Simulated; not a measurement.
# Where in k electrons pass: Rh(111) / three layers of Os(0001) / Rh(111)

Electrons pass Rh(111) / three layers of Os(0001) / Rh(111) along the stacking direction (PBEsol). Each point is one wave vector in the plane, which is kept on the way through; one spin is counted, at 0.01 eV from the Fermi level. The mesh has 32 × 32 points. All parts share one lattice in the plane, so those that would have another are stretched or squeezed there. The atoms stand where they were built, without relaxation. Spin–orbit coupling is left out.

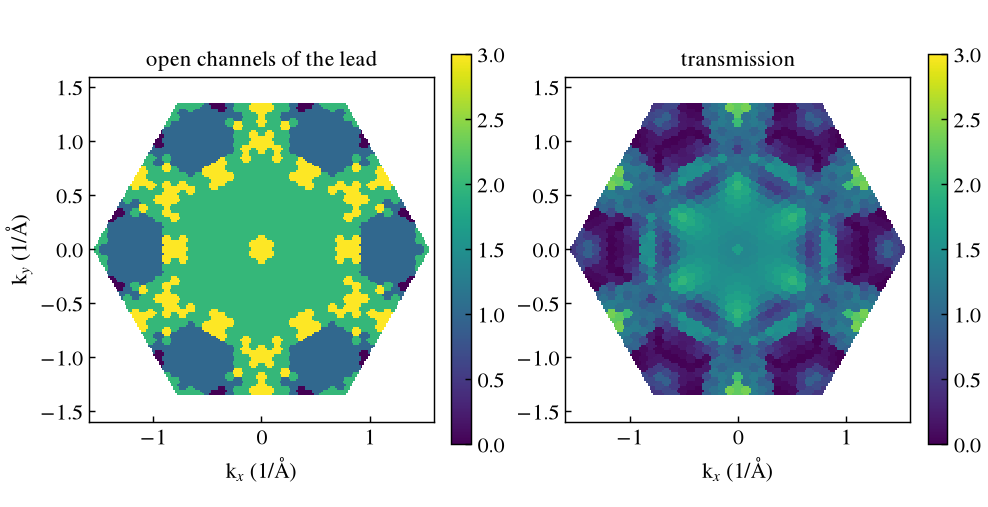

Averaged over the zone the lead offers 1.79 channels a cell and 0.91 passes, 51 %.

Values given without a source come from calculations.

Cost of the run (SCF and transmission, PBEsol, Os3Rh8, 11 atoms, k-mesh 16×16×1, cutoff 420 eV): 1.9 min of wall time on 4 threads of Arm Neoverse V2, shared host.
